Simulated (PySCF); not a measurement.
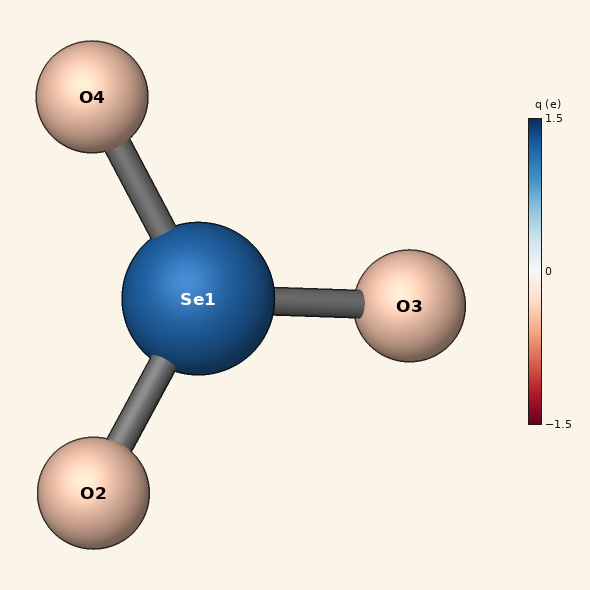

Atoms are coloured by their Mulliken charges. The computed structure is the end point of a PBE0/def2-TZVP optimisation. Method: RKS-based PBE0, Se def2-TZVP, O def2-TZVP; non-relativistic; density fitting (PySCF 2.14.0).

List the Mulliken charges.

```
atom  value (e)
 Se1       1.19
  O2      −0.40
  O3      −0.40
  O4      −0.40
```

Mulliken values depend strongly on the basis set and can even reverse the polarity of a bond.

Run time: the PySCF run behind this (4 atoms in its input) took 39 s (wall time) on 4 threads of Intel Xeon Platinum 8259CL (Skylake/Cascade Lake). The host was shared with other jobs.
